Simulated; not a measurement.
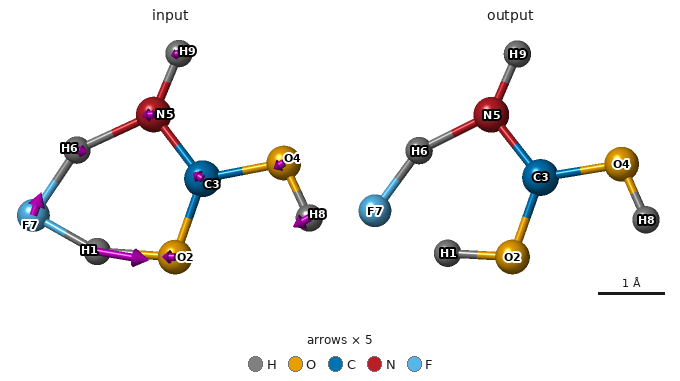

The structure of CH4FNO2 (coarse preliminary run) before (left) and after (right) a saddle-point search, at one scale. The purple arrows give the displacements, magnified 5 times.

A ball-and-stick model, seen at a tilt.

The reaction that was planned forms N5–H6, H1–F7 and breaks H1–O2, H6–F7 (atoms numbered from 1 in input order).

All numbers below come from an electronic-structure code, RKS PBE0-D4/def2-SVP.

Input file:
```yaml
crystal:
  periodic: [false, false, false]
  atoms:
    - {symbol: H, position_ang: [0.311288, 1.068652, -1.114494]}
    - {symbol: O, position_ang: [-0.636031, 0.220822, -1.041762]}
    - {symbol: C, position_ang: [-0.407965, -0.383741, 0.055722]}
    - {symbol: O, position_ang: [-1.243724, -1.349290, 0.417632]}
    - {symbol: N, position_ang: [0.603375, -0.083136, 0.820974]}
    - {symbol: H, position_ang: [1.251921, 0.908350, 0.201129]}
    - {symbol: F, position_ang: [1.306561, 1.641494, -0.752960]}
    - {symbol: H, position_ang: [-1.921392, -1.425848, -0.267899]}
    - {symbol: H, position_ang: [0.736067, -0.597303, 1.681658]}
basis:
  gaussian: {orbitals: def2-SVP}
hamiltonian: {xc: pbe0, dispersion: d4}
saddle:
  f_tol: 0.04
  max_steps: 70
  order_check: false
  mode_guess:
    - [1.5706, 1.1416, 0.2432]
    - [-0.7439, -0.6658, 0.0571]
    - [0.0000, 0.0000, 0.0000]
    - [0.0000, 0.0000, 0.0000]
    - [0.4850, 0.7415, -0.4636]
    - [-0.5304, -1.3502, 1.2557]
    - [-0.7813, 0.1329, -1.0924]
    - [0.0000, 0.0000, 0.0000]
    - [0.0000, 0.0000, 0.0000]
```

**Summarise the run.**

The atom that moves furthest after the best rigid fit is H1 (0.17 Å). Largest moves by element: H 0.17 Å, F 0.08 Å, O 0.04 Å, N 0.04 Å, C 0.04 Å. Near-neighbour distances that change, for instance: H1–O2 1.273 → 1.058 Å, H1–F7 1.204 → 1.381 Å, N5–H6 1.337 → 1.271 Å, H6–F7 1.204 → 1.146 Å. Bond angles that change, for instance: H6–N5–H9 135.1° → 137.5°, O4–C3–N5 119.8° → 122.2°. The search converged after 12 steps with a largest force component of 0.0025 eV/Å and a curvature of −4.00 eV/Å² along the mode that it followed.

The run behind this (9 atoms in its input) needed 29 s on 4 threads (processor not recorded). The program was a development build.
